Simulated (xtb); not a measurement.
**C4H4F2 (SMILES C=C1CC1(F)F): GFN0-xTB**

Aim: the vertical singlet–triplet gap of C4H4F2 at GFN0-xTB, from 2 runs. 

The calculation is run with xtb 6.7.1.

13 further runs of the same task are left out: 13 set aside as unsound or not needed.

## (1) The system as given

C4H4F2: 10 atoms, total charge 0, spin state singlet. As SMILES, `C=C1CC1(F)F`. The shape is that of a GFN2-xTB optimisation.

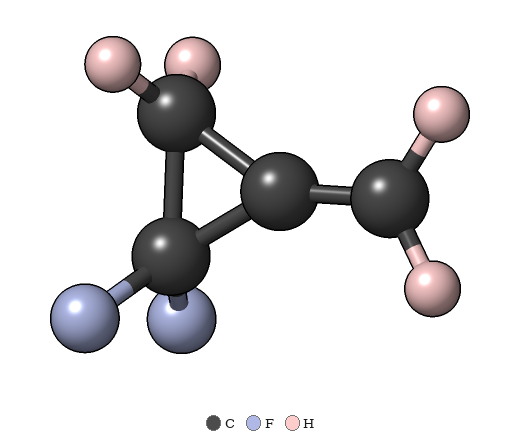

Viewed from a chosen angle; carbon dark grey, fluorine light blue, hydrogen pink.

## (2) Energy and forces at GFN0-xTB

The input, .CHRG:

```
0
```

The input, .UHF:

```
0
```

The input, coord:

```
$coord
     -0.764091861231     -3.128630571930     -0.147682096640  c
     -0.130617869734     -0.743040312203     -0.007048678445  c
      1.704608553457      1.222785083462      0.754907792266  c
     -0.750277963260      1.897530693520     -0.509130012497  c
     -0.742322216275      2.831414447049     -2.888748737670  f
     -2.572597557021      3.115043441094      0.803133602966  f
      0.459222345545     -4.592280147237      0.566161946938  h
     -2.526015808049     -3.713689780115     -0.983205605382  h
      1.899855056654      1.667040798100      2.739498168347  h
      3.422256217175      1.443826348259     -0.327867482623  h
$end
```

Started as:

```
$ xtb coord --gfn 0 --json --grad --parallel 1 > run.log 2> xtb.err
```

Log:

```text
* xtb version 6.7.1
[...]
          :  # basis functions                  32          :
[...]
          :  # electrons                        34          :
[...]
 Zeroth order Hamiltonian       ...        0 min,  0.000 sec (  9.996%)
[...]
         ::                     SUMMARY                     ::
         :::::::::::::::::::::::::::::::::::::::::::::::::::::
         :: total energy             -18.313068746928 Eh    ::
         :: gradient norm              0.028106012699 Eh/a0 ::
         :: HOMO-LUMO gap              4.070310508374 eV    ::
         ::.................................................::
         :: H0 energy                -18.436366069550 Eh    ::
         :: repulsion energy           0.216723961314 Eh    ::
         :: electrostat energy        -0.066174869134 Eh    ::
         :: -> Gsolv                   0.000000000000 Eh    ::
         ::    -> Gsasa                0.000000000000 Eh    ::
         ::    -> Gshift               0.000000000000 Eh    ::
         :: dispersion energy         -0.002344054937 Eh    ::
         :: short-range corr.         -0.024907714620 Eh    ::
         :: add. restraining           0.000000000000 Eh    ::
         :: total charge              -0.000000000000 e     ::
         :::::::::::::::::::::::::::::::::::::::::::::::::::::
[...]
        17        2.0000           -0.4074497             -11.0873 (HOMO)
        18                         -0.2578686              -7.0170 (LUMO)
[...]
     #   Z          covCN         q      C6AA      α(0)
     1   6 c        2.833    -0.339    39.674    10.289
     2   6 c        2.938    -0.004    29.647     8.902
     3   6 c        3.806    -0.313    30.210     7.920
     4   6 c        3.523     0.521    15.973     5.931
     5   9 f        0.785    -0.258    11.903     3.974
     6   9 f        0.785    -0.258    11.904     3.974
     7   1 h        0.926     0.177     1.221     1.728
     8   1 h        0.926     0.179     1.213     1.722
     9   1 h        0.926     0.148     1.405     1.854
    10   1 h        0.926     0.148     1.404     1.853
[...]
     #   Z sym  total        # sym  WBO       # sym  WBO       # sym  WBO
 ---------------------------------------------------------------------------
     1   6 c    3.993 --     2 c    1.960     8 h    0.968     7 h    0.968
     2   6 c    3.944 --     1 c    1.960     4 c    0.971     3 c    0.966
     3   6 c    3.932 --     2 c    0.966    10 h    0.963     9 h    0.963
                             4 c    0.938
     4   6 c    3.742 --     2 c    0.971     3 c    0.938     6 f    0.898
                             5 f    0.897
     5   9 f    1.007 --     4 c    0.897
     6   9 f    1.009 --     4 c    0.898
     7   1 h    0.991 --     1 c    0.968
     8   1 h    0.992 --     1 c    0.968
     9   1 h    0.987 --     3 c    0.963
    10   1 h    0.987 --     3 c    0.963
 ---------------------------------------------------------------------------
[...]
          | TOTAL ENERGY              -18.313068746928 Eh   |
          | GRADIENT NORM               0.028106012699 Eh/α |
          | HOMO-LUMO GAP               4.070310508374 eV   |
           -------------------------------------------------
[...]
```

Standard error:

```text
normal termination of xtb
```

It took 0.038 s on 1 thread of Intel Xeon Platinum 8488C (Sapphire Rapids), shared host.

## (3) The triplet, same level

The input, struc.tmol:

```
$coord
     -0.764091861231     -3.128630571930     -0.147682096640  c
     -0.130617869734     -0.743040312203     -0.007048678445  c
      1.704608553457      1.222785083462      0.754907792266  c
     -0.750277963260      1.897530693520     -0.509130012497  c
     -0.742322216275      2.831414447049     -2.888748737670  f
     -2.572597557021      3.115043441094      0.803133602966  f
      0.459222345545     -4.592280147237      0.566161946938  h
     -2.526015808049     -3.713689780115     -0.983205605382  h
      1.899855056654      1.667040798100      2.739498168347  h
      3.422256217175      1.443826348259     -0.327867482623  h
$end
```

Started as:

```
$ xtb struc.tmol -u 2 --grad --json --gfn 0 -P 1 > xtb.out 2> xtb.err
```

Log:

```text
* xtb version 6.7.1
[...]
          :  # basis functions                  32          :
[...]
          :  # electrons                        34          :
[...]
 Zeroth order Hamiltonian       ...        0 min,  0.000 sec ( 12.371%)
[...]
         ::                     SUMMARY                     ::
         :::::::::::::::::::::::::::::::::::::::::::::::::::::
         :: total energy             -18.163487589897 Eh    ::
         :: gradient norm              0.207977453908 Eh/a0 ::
         :: HOMO-LUMO gap              3.248674355705 eV    ::
         ::.................................................::
         :: H0 energy                -18.286784912519 Eh    ::
         :: repulsion energy           0.216723961314 Eh    ::
         :: electrostat energy        -0.066174869134 Eh    ::
         :: -> Gsolv                   0.000000000000 Eh    ::
         ::    -> Gsasa                0.000000000000 Eh    ::
         ::    -> Gshift               0.000000000000 Eh    ::
         :: dispersion energy         -0.002344054937 Eh    ::
         :: short-range corr.         -0.024907714620 Eh    ::
         :: add. restraining           0.000000000000 Eh    ::
         :: total charge              -0.000000000000 e     ::
         :::::::::::::::::::::::::::::::::::::::::::::::::::::
[...]
        18        1.0000           -0.2578686              -7.0170 (HOMO)
        19                         -0.1384820              -3.7683 (LUMO)
[...]
     #   Z          covCN         q      C6AA      α(0)
     1   6 c        2.833    -0.339    39.674    10.289
     2   6 c        2.938    -0.004    29.647     8.902
     3   6 c        3.806    -0.313    30.210     7.920
     4   6 c        3.523     0.521    15.973     5.931
     5   9 f        0.785    -0.258    11.903     3.974
     6   9 f        0.785    -0.258    11.904     3.974
     7   1 h        0.926     0.177     1.221     1.728
     8   1 h        0.926     0.179     1.213     1.722
     9   1 h        0.926     0.148     1.405     1.854
    10   1 h        0.926     0.148     1.404     1.853
[...]
     #   Z sym  total        # sym  WBO       # sym  WBO       # sym  WBO
 ---------------------------------------------------------------------------
     1   6 c    3.519 --     2 c    1.503     8 h    0.965     7 h    0.954
     2   6 c    3.588 --     1 c    1.503     3 c    1.030     4 c    0.885
     3   6 c    3.915 --     2 c    1.030    10 h    0.959     9 h    0.959
                             4 c    0.817
     4   6 c    3.760 --     6 f    1.014     5 f    1.011     2 c    0.885
                             3 c    0.817
     5   9 f    1.381 --     4 c    1.011     6 f    0.215
     6   9 f    1.383 --     4 c    1.014     5 f    0.215
     7   1 h    0.991 --     1 c    0.954
     8   1 h    0.991 --     1 c    0.965
     9   1 h    0.995 --     3 c    0.959
    10   1 h    0.995 --     3 c    0.959
 ---------------------------------------------------------------------------
[...]
          | TOTAL ENERGY              -18.163487589897 Eh   |
          | GRADIENT NORM               0.207977453908 Eh/α |
          | HOMO-LUMO GAP               3.248674355705 eV   |
           -------------------------------------------------
[...]
```

Standard error:

```text
normal termination of xtb
```

It took 0.034 s on 1 thread of Intel Xeon Platinum 8488C (Sapphire Rapids), shared host.

## (4) Summary of results

At GFN0-xTB:

| quantity | value |
| --- | --- |
| singlet: total energy | -18.31307 Eh |
| singlet: dipole moment | 2.36 D |
| singlet: HOMO energy | -11.09 eV |
| singlet: LUMO energy | -7.02 eV |
| singlet: HOMO–LUMO gap | 4.07 eV |
| singlet: dispersion energy | -6.15 kJ/mol |
| singlet: largest force on an atom | 0.771 eV/Å |
| singlet: mean polarisability (D4 model) | 48.1 bohr³ |
| triplet: total energy | -18.16349 Eh |
| triplet: dipole moment | 7.21 D |
| triplet: HOMO energy (partly filled) | -7.02 eV |
| triplet: LUMO energy | -3.77 eV |
| triplet: dispersion energy | -6.15 kJ/mol |
| triplet: largest force on an atom | 8.000 eV/Å |
| triplet: mean polarisability (D4 model) | 48.1 bohr³ |
| vertical energy of the triplet above the singlet | 4.070 eV |

**Reading.** The method runs without spin polarisation, so open shells lack the exchange term that lowers high spin: such gaps come out too high and can have the wrong sign. The largest force (singlet) is 0.77 eV/Å: the shape isn't a stationary point for this species at this level. At this shape the triplet lies 4.07 eV (94 kcal/mol) above the singlet.
